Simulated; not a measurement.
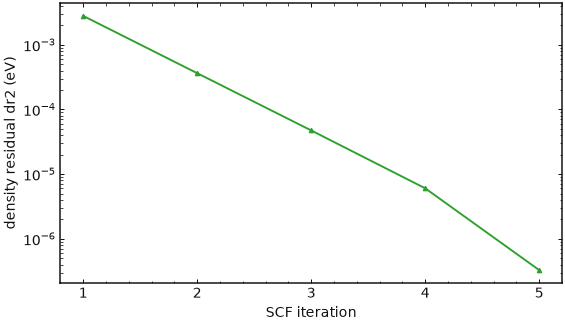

The plot shows the SCF iterations of a calculation: density residual dr2. The starting density is a sum of atomic densities corrected by a trained network.

SnPb2S3 (6 atoms in the cell), run with an electronic-structure code.

```
crystal:
  lattice:
    - [-2.1743300584, 2.1743300584, 9.2338581008]
    - [2.1743300584, -2.1743300584, 9.2338581008]
    - [2.1743300584, 2.1743300584, -9.2338581008]
  atoms:
    - { symbol: Sn, position: [0.0, 0.0, 0.0] }
    - { symbol: Pb, position: [0.6641722236, 0.6641722236, 0.0] }
    - { symbol: Pb, position: [0.3358277764, 0.3358277764, 0.0] }
    - { symbol: S, position: [0.8373935055, 0.8373935055, 0.0] }
    - { symbol: S, position: [0.5, 0.5, 0.0] }
    - { symbol: S, position: [0.1626064945, 0.1626064945, 0.0] }
  symmetry: { detect: false }
kpoints:
  mp_grid: { grid: [12, 12, 12] }
hamiltonian:
  xc: pbe
scf:
  occupations: { method: gaussian, width: 0.01 }
  lower_state_search: light
output:
  forces: true
  eigenvalues: true
  stress: true
accuracy: medium
```

Command:
```bash
dft run input.yaml --threads 4 --pin off --max-ram 8192MiB --backend cpu --events-out ev --progress --plain --runs-dir out
```

Was self-consistency reached?

It was still iterating, at step 5, when the time limit ended it. The residual is still falling at the last step (down to 3 × 10⁻⁷).

Read the residual at the first and at the last step drawn.

It starts near 2.8 × 10⁻³ and ends near 3 × 10⁻⁷ eV.

The run behind this (6 atoms in its input) was stopped at its time limit after 89 s of wall time on 4 threads of Intel Xeon Platinum 8375C (Ice Lake), with a peak memory of 3.4 GiB. The host was shared, so the time is rough. The program was a development build.
